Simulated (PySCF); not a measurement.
```xyz
21

Zr    0.1874    0.2346    0.3628
O    -0.7667    0.5403   -1.2693
C    -1.4316    0.7497   -2.4643
O     1.4688   -1.1742    0.1526
C     2.4099   -2.1852    0.0876
O     1.0118    1.8217    1.0474
C     1.6545    2.9741    1.4650
S    -1.5100   -0.4536    2.0445
Si   -2.7414   -1.6241    0.7546
H    -2.5014    0.9528   -2.2831
H    -1.0087    1.6131   -3.0070
H    -1.3590   -0.1363   -3.1191
H     2.5552   -2.5260   -0.9525
H     2.0903   -3.0550    0.6883
H     3.3865   -1.8457    0.4759
H     2.7273    2.9471    1.2042
H     1.5743    3.0887    2.5600
H     1.2100    3.8697    0.9968
H    -3.4394   -2.6691    1.5614
H    -1.9324   -2.3168   -0.3001
H    -3.7723   -0.7898    0.0645
```

Geometry: PBE0-D3(BJ)/def2-SVP; core potentials replace the inner electrons of Zr.

Computed with wB97X-D/def2-SVPD, SCF density, gas phase, scalar-relativistic core potentials on the heavy atoms (PySCF 2.14.0).

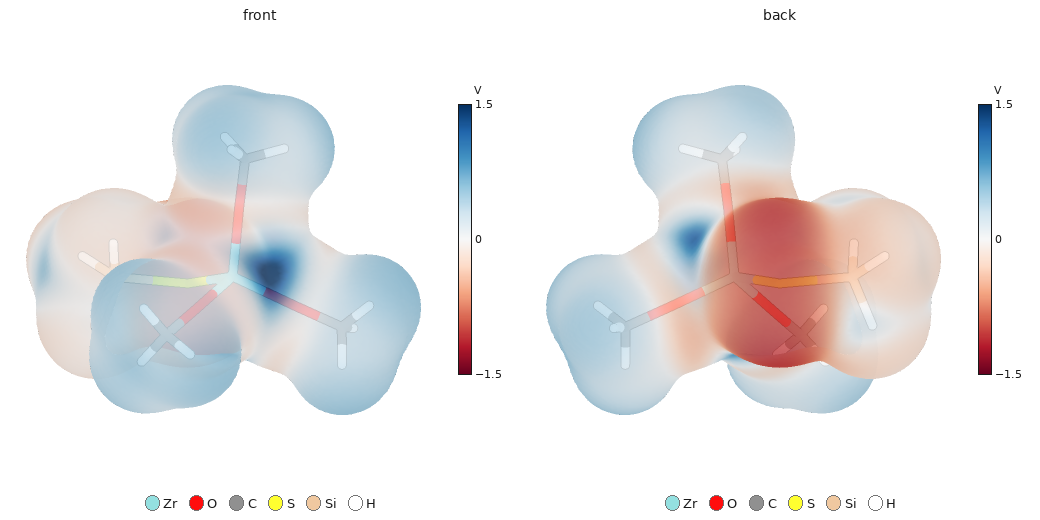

C₃H₁₂O₃SSiZr ((OMe)3Zr-S-SiH3). The electrostatic potential painted on the density surface at 0.001 e/bohr³, seen from the front and from behind; the colour scale runs from red (negative) to blue (positive).

> Where is the surface potential most negative and most positive?

The most negative region (about −1.1 V) lies over S8, the most positive (about +1.2 V) over Zr1.

> What dipole moment does the calculation give?

Its dipole moment is 3.39 D.

Timing: the TDDFT wB97X-D/def2-SVPD run behind this (21 atoms in its input) needed 2.1 min (wall time) on one thread of Intel Xeon 6975P-C, with a peak memory of 1.7 GiB. The host was shared, so the time is rough.
